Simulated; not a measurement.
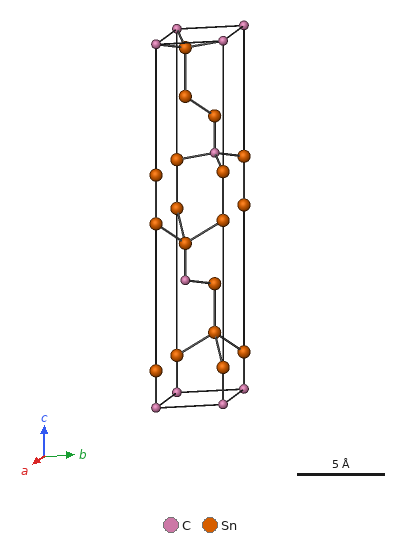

**Figure 1.** The input geometry (ball-and-stick view of the cell 3 times as large as that of the calculation, set on its symmetry axes, seen slightly off an axis). An atom can appear more than once, as a periodic image. Near neighbours in the periodic cell (some may lie outside the picture): C has 4 Sn at 2.20 to 2.37 Å; Sn has 4 Sn at 2.76 to 2.90 Å; Sn has 3 C at 2.37 Å and 1 Sn at 2.90 Å; Sn has 1 C at 2.20 Å and 3 Sn at 2.76 Å.

**Run report: Sn₃C, Wannier-function calculation**

System: Sn₃C (R3m, 4 atoms in the cell).
Method: maximally localised Wannier functions of PBE bands, plane waves, PAW, no spin polarisation.

The structure was built on a prototype by a generator. The geometry comes from this level: r2SCAN. It belongs to a series of runs on one base structure; here: anion s p.

**Input**
```yaml
crystal:
  lattice:
    - [1.9889269004, 1.1483074813, 7.226163143]
    - [-1.9889269004, 1.1483074813, 7.226163143]
    - [0.0, -2.2966149628, 7.2261631429]
  atoms:
    - { symbol: C, position: [0.9993786089, -0.0006213911, -0.0006213911] }
    - { symbol: Sn, position: [0.4934145479, 0.4934145479, 0.4934145479] }
    - { symbol: Sn, position: [0.3594778857, 0.3594778857, 0.3594778857] }
    - { symbol: Sn, position: [0.8977289575, 0.8977289575, 0.8977289575] }
kpoints:
  mp_grid: { grid: [6, 6, 6] }
  band_path:
    path:
      - [[0.0, 0.0, 0.0], [-0.5, -0.5, -0.5], [-0.5, -0.1835015303839, -0.8164984696161]]
      - [[-0.1835015303839, 0.1835015303839, -0.5], [-1.672291905589e-16, -6.121070117683e-17, -0.5], [0.0, 0.0, 0.0], [-2.273511131427e-16, 0.3417507651919, -0.3417507651919]]
      - [[-0.3417507651919, 5.681335164806e-17, -0.6582492348081], [-0.5, 3.104281473539e-17, -0.5], [0.0, 0.0, 0.0]]
    npoints: 10
hamiltonian:
  xc: pbe
scf:
  occupations: { method: fermi_dirac, width: 0.02 }
  n_extra_bands: 6
output:
  forces: false
  stress: false
  eigenvalues: true
  wannier:
    kmesh: [6, 6, 6]
    projections: [{ species: C, l: s, shell: 2 }, { species: C, l: p, shell: 2 }]
    minimise: true
    write_hr: true
    conv_tol: 1.0e-08
    max_iter: 3000
  write_density: true
  write_potential: true
  elf: true
  volumetric_format: npy
```

**File wannier.win**
```
! dft wannier90 interface
! projections by site (counted from 0) and shell: 0 2S, 0 2P
! states of the run's bands (counted from 1): 16-16, combinations of 17-22
! their least projectability: 0.4640
num_bands = 4
num_wann  = 4
num_iter  = 2000
conv_tol = 1e-8
conv_window = 5
guiding_centres = true
write_hr = true

begin unit_cell_cart
Ang
        1.988926900419259       1.1483074812173335         7.22616314298863
       -1.988926900419259       1.1483074812173335         7.22616314298863
                      0.0      -2.2966149628493095        7.226163142922739
end unit_cell_cart

begin atoms_frac
C               0.9993786089            -0.0006213911            -0.0006213911
Sn              0.4934145479             0.4934145479             0.4934145479
Sn              0.3594778857             0.3594778857             0.3594778857
Sn              0.8977289575             0.8977289575             0.8977289575
end atoms_frac

mp_grid = 6 6 6
```

Launch command:
```bash
dft run input.yaml --threads 4 --pin off --max-ram 3686MiB --backend cpu --events-out ev --progress --plain --runs-dir out
```

**The program's output**
```
basis.fft_grid_basis auto: the FFT boxes are laid along the combinations [[1, -1, 0], [0, 1, 0], [0, -1, 1]] of the cell's own vectors, 3.978, 7.582 and 3.978 Å long. The dense box has 27×54×27 points. Along the cell's own vectors, as sized, it would have 54×54×54, 4.00 times as many. Of the 6 symmetry operations that the crystal satisfies within crystal.symmetry.tolerance (time reversal apart; of a slab, those that keep its plane) the dense box along the cell's own vectors carries 6, and the one as laid loses 4 of those. basis.fft_grid_basis: typed keeps the cell's own vectors: state it where this run's energies or levels are differenced outside the engine with another run's, or held beside a run that keeps those vectors. Those combinations have planes normal to reciprocal vector 3, as the cell's own vectors have. Each planar average written beside output.write_density, output.write_potential has a row for each plane of the box: 27. The volumetric files lie along those combinations, not along the cell's own vectors: a cube or XSF file states them, and fields.json those of NumPy files.
scf.n_extra_bands = 6 over 23 filled bands (N_el = 46.0): the run solves 29 bands
Engine: dft, aarch64-unknown-linux-gnu
Pseudopotentials: kind: paw
Pseudopotential: C, paw, valence charge 4, recommended cutoff 420 eV (normal), C.paw
Pseudopotential: Sn, paw, valence charge 14, recommended cutoff 420 eV (normal), Sn.paw
Functional definition: PBE
  parameter kappa = 0.804
  parameter beta = 0.06672455060314922
  exchange = pbe_x(kappa = kappa, mu = beta*pi^2/3)
  correlation = pbe_c(beta = beta)
Crystal: 4 atoms, lattice volume = 99.023 Å³
Basis set: ecut = 420 eV, 1981 PW (Γ), FFT grids on a1−a2, a2, −a2+a3
Bands: 29, of which v1, the nominal top of the filled ones, is band 23 counted from 1 (22 counted from 0)
Symmetry: 6 space group operations
Space group: R3m (ITA 160), of the structure as read, at distance tolerance 4.6e-5 Å
k-points: 32 of 216 (time reversal used)
Non-local potential: C, projectors of the file, l = 0: 2, l = 1: 2, l = 2: 1
Non-local potential: Sn, projectors of the file, l = 0: 2, l = 1: 2, l = 2: 2, l = 3: 2
PAW form: soft (Blöchl's): semilocal exchange-correlation on the pseudo side does not see the compensation charge
PAW one-centre angular grid: C, 110 points (default); XC on 64 Gauss nodes
PAW one-centre angular grid: Sn, 590 points (default); XC on 64 Gauss nodes
Initial density: superposition of atomic densities (neutral atoms: chi_scale 0, normalization atom), corrected by the library's trained network
Initial wavefunctions: pseudopotential atomic-orbital guess
Functional: x = pbe(κ = 0.804, μ = 0.2195149727645171), c = pbe(β = 0.06672455060314922)
SCF iter   1: F=—  HF=-18320.451441 eV  |F-HF|=—  |Δ(HF+E_count)|=         —  Δρ=2.98e-3  dr2=2.07e-2  ethr=1.77e-3  ⟨swp⟩=7.1  Hψ=4444  notcnv=0
preconditioner: auto → LDOS  [insulator: Δε(μ)=0.051 eV  Ē_g=18.931 eV  σ=0.020 eV  W_gap=0.54  n_scr=28 (ndim 8)  ℏωp=25.3 eV  f_vac=0.012  D(μ)=1.39/eV (n_scr^D=2)  ε∞_Penn≈2.8  β→1.0]
SCF iter   2: F=—  HF=-18320.447852 eV  |F-HF|=—  |Δ(HF+E_count)|=   3.59e-3  Δρ=1.68e-3  dr2=4.52e-3  ethr=4.50e-5  ⟨swp⟩=3.0  Hψ=2231  notcnv=0  defer=34
SCF iter   3: F=—  HF=-18320.446683 eV  |F-HF|=—  |Δ(HF+E_count)|=   1.17e-3  Δρ=5.84e-4  dr2=1.00e-3  ethr=9.83e-6  ⟨swp⟩=2.4  Hψ=1824  notcnv=0  defer=34
SCF iter   4: F=—  HF=-18320.446453 eV  |F-HF|=—  |Δ(HF+E_count)|=   2.30e-4  Δρ=1.05e-4  dr2=1.56e-5  ethr=2.17e-6  ⟨swp⟩=2.0  Hψ=1684  notcnv=0  defer=34
SCF iter   5: F=—  HF=-18320.446457 eV  |F-HF|=—  |Δ(HF+E_count)|=   3.37e-6  Δρ=3.38e-5  dr2=1.77e-6  ethr=3.39e-8  ⟨swp⟩=2.0  Hψ=1631  notcnv=0  defer=34
SCF iter   6: F=—  HF=-18320.446458 eV  |F-HF|=—  |Δ(HF+E_count)|=   1.52e-6  Δρ=1.06e-5  dr2=1.54e-7  ethr=3.85e-9  ⟨swp⟩=2.0  Hψ=1409  notcnv=0  defer=34
SCF iter   7: F=-18320.446458 eV  HF=-18320.446458 eV  |F-HF|=3.09e-9  |Δ(HF+E_count)|=   8.22e-8  Δρ=2.50e-6  dr2=6.41e-9  ethr=2.17e-10  ⟨swp⟩=7.6  Hψ=3088  notcnv=0
SCF 1 converged in 7 iterations: F = -18320.446458 eV  dr2 = 6.41e-9
  greatest PAW one-centre occupation: 0.991 electrons in one spin orbital (limit 2), on the Sn atom at site 2 (counted from 0), in its partial waves of l = 2
NSCF: frozen V_eff on 73 k-points
NSCF: frozen V_eff on 34 k-points
WARN: eigensolver did not converge in 4 slots of this pass, the one above among them; of largest residual over every band (k=20): 1 band(s) unlocked (lowest unlocked band 28, counted from 0; max residual 2.34e-4 eV among the unlocked bands, 2.34e-4 eV over every band); of lowest unlocked band (k=1): band 28
the Wannier pass solved 34 of the 216 points of its mesh, and has the states at the others by symmetry: states obtained by the crystal's operations at points that were solved too leave a residual of 2.19e-13 eV (read by the count's bands and the next), within 5.56e-6 eV
SCF converged after 7 iterations
Free energy (F): -18320.446458 eV
Harris-Foulkes:  -18320.446458 eV  (|F-HF|=3.09e-9)
Internal energy: -18320.445287 eV  (E = F + TS)
E sigma→0 (E₀):  -18320.445873 eV
Entropy (-TS):   -0.001171 eV (-0.293 meV/atom)
Fermi energy:    9.496616 eV
--- Per-component energies (eV) ---
  E_band       = -305.008590
  E_kinetic    = 643.990379
  E_local      = -3153.149269  (includes V_loc(G=0)·N_el)
  E_nonlocal   = -68.449758
  E_hartree    = 1847.977151
  E_xc         = -1192.818173
  E_vxc        = -344.300068  (∫ρ·V_xc dr)
  E_paw        = -12512.104147  (= ΣΔE_a)
  E_vpaw       = -1079.050185  (= ΣTr[D̂ρ^β])
  E_aug_tail   = 0.000003  (compensation charges beyond the density's cutoff)
  E_ewald      = -3885.891474
  E_smearing   = -0.001171  (= −TS)
  E_closure    = -0.000000  (closes the sum)
  Σ components = -18320.446458   (vs F -18320.446458, Δ=0.00e0)
--- Band table (eV; the first three rows and the last of 32) ---
  k-point 0: bands = ["-12.7165", "-12.6250", "-12.6250", "-12.5802", "-12.5802", "-12.4771", "-12.4771", "-12.2994", "-12.2957", "-12.2957", "-12.0059", "-11.9912", "-11.9912", "-11.8571", "-11.8571", "-3.2806", "-0.7757", "1.9532", "7.2617", "7.3644", "7.3644", "8.1110", "10.8114", "10.9173", "10.9173", "12.7621", "12.7621", "13.4253", "13.7705"]
  k-point 1: bands = ["-12.7106", "-12.6306", "-12.6271", "-12.5814", "-12.5709", "-12.4687", "-12.4467", "-12.3043", "-12.2778", "-12.2733", "-12.0128", "-12.0044", "-11.9920", "-11.8991", "-11.8602", "-3.0056", "-0.4631", "2.1338", "5.3762", "7.0219", "7.7361", "8.1191", "9.3350", "10.0288", "11.2082", "12.0260", "12.9682", "13.4714", "14.5518"]
  k-point 2: bands = ["-12.6991", "-12.6418", "-12.6314", "-12.5842", "-12.5519", "-12.4518", "-12.3673", "-12.3131", "-12.2314", "-12.2196", "-12.0429", "-12.0402", "-12.0145", "-11.9763", "-11.8664", "-2.2755", "0.3663", "2.1191", "4.1591", "5.5728", "6.4681", "6.9073", "9.0209", "9.9389", "10.8511", "11.9052", "12.9021", "14.0571", "14.1768"]
  k-point 31: bands = ["-12.7131", "-12.6327", "-12.6327", "-12.5791", "-12.5791", "-12.4681", "-12.4681", "-12.3086", "-12.2962", "-12.2962", "-11.9996", "-11.9908", "-11.9908", "-11.8595", "-11.8595", "-3.1503", "-1.3413", "4.0191", "4.4619", "7.3925", "7.3925", "8.4403", "10.6378", "10.6378", "11.7627", "13.2240", "13.2340", "13.2340", "13.9234"]
Wannier search: line search 1 of at most 3000: gauge-dependent spread (as the search counts it) 2.7888786 Å², largest recent change 6.3e-1 Å² and fall left 1.5e-2 Å² against conv_tol 1.0e-8 Å², 0 stops escaped
```

**File rho_z.tsv**
```
# z_ang	rho[e/angstrom^3]
# format = dft-planar-average/11
# lattice	1.988926900	1.148307481	7.226163143
# lattice	-1.988926900	1.148307481	7.226163143
# lattice	0.000000000	-2.296614963	7.226163143
# sites	4
# site	6	1.988926900	1.148307481	7.212692323
# site	50	0.000000000	-0.000000000	10.696482061
# site	50	0.000000000	-0.000000000	7.792937545
# site	50	0.000000000	-0.000000000	19.461407715
0.000000	4.432903e-1
0.280827	3.676660e-1
0.561655	3.099603e-1
0.842482	2.755451e-1
1.123310	2.665559e-1
1.404137	2.866499e-1
1.684964	3.397971e-1
1.965792	4.247130e-1
2.246619	5.293726e-1
2.527447	6.320097e-1
2.808274	7.104278e-1
3.089101	7.514412e-1
3.369929	7.511087e-1
3.650756	7.092912e-1
3.931584	6.296637e-1
4.212411	5.252155e-1
4.493238	4.182307e-1
4.774066	3.313359e-1
5.054893	2.789318e-1
5.335720	2.664697e-1
5.616548	2.941863e-1
5.897375	3.577865e-1
6.178203	4.440070e-1
6.459030	5.274001e-1
6.739857	5.771359e-1
7.020685	5.735157e-1
7.301512	5.208344e-1
```

**File v_z.tsv**
```
# z_ang	v_es[eV]	v_tot[eV]
# format = dft-planar-average/11
# xc	pbe
# density_cutoff_ev	1680
# datasets	C=:simpson_from_first_knot:soft	Sn=:simpson_from_first_knot:soft
# lattice	1.988926900	1.148307481	7.226163143
# lattice	-1.988926900	1.148307481	7.226163143
# lattice	0.000000000	-2.296614963	7.226163143
# sites	4
# site	6	1.988926900	1.148307481	7.212692323
# site	50	0.000000000	-0.000000000	10.696482061
# site	50	0.000000000	-0.000000000	7.792937545
# site	50	0.000000000	-0.000000000	19.461407715
0.000000	6.310334e0	-3.484543e0
0.280827	5.942904e0	-3.670100e0
0.561655	5.853928e0	-3.578315e0
0.842482	6.016808e0	-3.294735e0
1.123310	6.385001e0	-2.922959e0
1.404137	6.768197e0	-2.660027e0
1.684964	6.976731e0	-2.663961e0
1.965792	7.080371e0	-2.844401e0
2.246619	7.222897e0	-3.030671e0
2.527447	7.427866e0	-3.142551e0
2.808274	7.628814e0	-3.185135e0
3.089101	7.736117e0	-3.200237e0
3.369929	7.690485e0	-3.217959e0
3.650756	7.494080e0	-3.231025e0
3.931584	7.209498e0	-3.201859e0
4.212411	6.930311e0	-3.093225e0
4.493238	6.703501e0	-2.926790e0
4.774066	6.543994e0	-2.752978e0
5.054893	6.517959e0	-2.560172e0
5.335720	6.724711e0	-2.282493e0
5.616548	7.218527e0	-1.871935e0
5.897375	7.875515e0	-1.418208e0
6.178203	8.396479e0	-1.149250e0
6.459030	8.523131e0	-1.250213e0
6.739857	8.240928e0	-1.685795e0
7.020685	7.657875e0	-2.322962e0
7.301512	6.938633e0	-2.992092e0
```

**File wannier.spreads.toml**
```
omega_i_ang2 = 19.837042837860736
omega_d_ang2 = 0.06741241776010116
omega_od_ang2 = 0.9328792484046756
omega_total_ang2 = 20.837334504025513
least_projectability = 0.46397322538341096
b_vectors_match_mmn = true
n_iter = 22
converged = true
rejected_fitted_steps = 1

[[wannier]]
r = [2.7369381318786727, 0.7164429953612724, 7.2953286563915185]
spread = 4.436011757219191

[[wannier]]
r = [1.2409156689608951, 0.716442995367257, 7.295328656442936]
spread = 4.436011757636578

[[wannier]]
r = [1.9889269004271573, 2.012036452892252, 7.2953286564869675]
spread = 4.43601175778025

[[wannier]]
r = [1.9889269003879906, 1.1483074812504193, 6.377510813902946]
spread = 7.5292992313892455

[[curvature_check]]
after_line_search = 13
omega_tilde_before_ang2 = 1.8971226761360969
krylov_steps = 18
lowest_ritz_value_ang2 = -3.5497633440318306
residual_ang2 = 1.2139520735653326e-14
settled = true
first_negative_step = 3
curvature_along_ang2 = -3.5497633440318284
angle_rad = 0.8596411125505817
omega_tilde_after_ang2 = 1.0535103789296898
outcome = "escaped"

[[curvature_check]]
after_line_search = 22
omega_tilde_before_ang2 = 1.0002916661647767
krylov_steps = 26
lowest_ritz_value_ang2 = 2.8626221111280095
residual_ang2 = 2.5395398340032342e-8
settled = true
outcome = "no-negative-curvature"
```

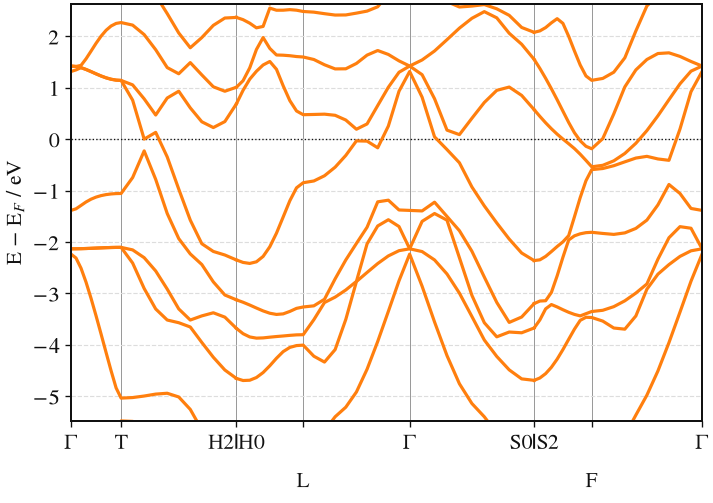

**Figure 2.** Band structure along Γ–T–H2|H0–L–Γ–S0|S2–F–Γ, with energies from the Fermi level. Bands cross the Fermi level: a metal at this level of theory.

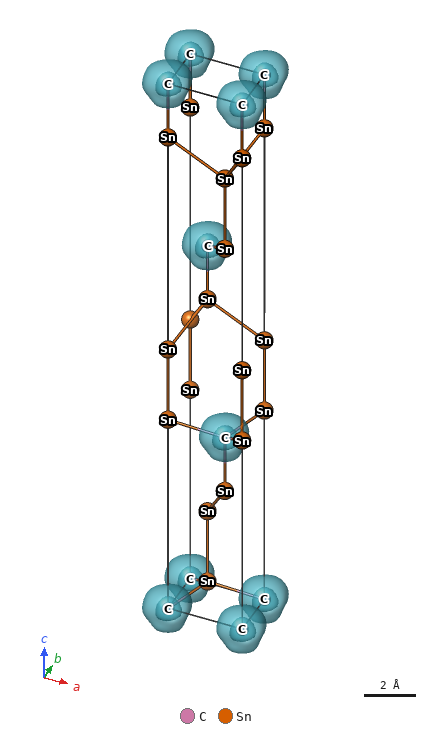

**Figure 3.** Isosurface of the electron localisation function at 0.7 (cyan), seen at an oblique angle. Only the valence region is drawn (cores and ρ < 0.01 e/Å³ removed). Sticks mark near contacts. The outline is the cell set on symmetry axes. Values along the shortest contacts: Sn–C (2.20 Å): the ELF is about 0.45 at the midpoint. Sn–Sn (2.76 Å): the ELF is about 0.60 at the midpoint. In a PAW calculation such maps are meaningful between the atoms, not at the nuclei.

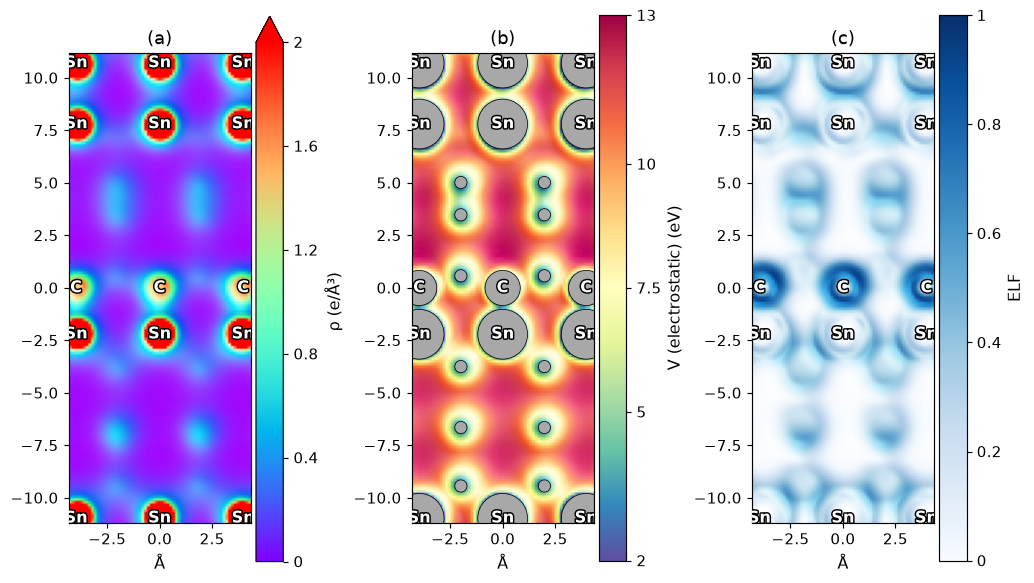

**Figure 4.** (a) valence charge density (pseudo); (b) electrostatic potential (local pseudopotential plus Hartree) felt by an electron; (c) electron localisation function on the (010) plane of the conventional cell. Grey discs, where drawn, cover atomic cores. Atoms in the plane: C and Sn. Sn–C (2.20 Å): ρ at the midpoint is about 0.62 e/Å³; the ELF is about 0.45 at the midpoint. Sn–Sn (2.90 Å): ρ is about 0.32 e/Å³ halfway; the ELF peaks at about 0.65 between the atoms. Away from the nuclei the density in this plane falls to 0.02 e/Å³ at its lowest. Outside the cores the potential energy rises away from the atoms and is highest about 1.7 Å from the nearest atoms; outside the discs it spans about 10 eV, and its zero is arbitrary.

**Key numbers**

| quantity | value |
| --- | --- |
| outcome | converged |
| space group (tolerance 0.01 Å) | R3m (160) |
| electrons treated | 46 |
| free energy | −18320.4465 eV |
| total spread of the Wannier functions | 20.837 Å² |
| Fermi energy | 9.497 eV |
| band gap | none (metallic) |
| hardware | 4 threads of Arm Neoverse V2, 24 GiB of memory available, shared host |
| wall time | 6.1 s (CPU time 23 s) |
| peak memory | 0.5 GiB |

**Remarks**

The program warns: the eigensolver left some states unconverged.
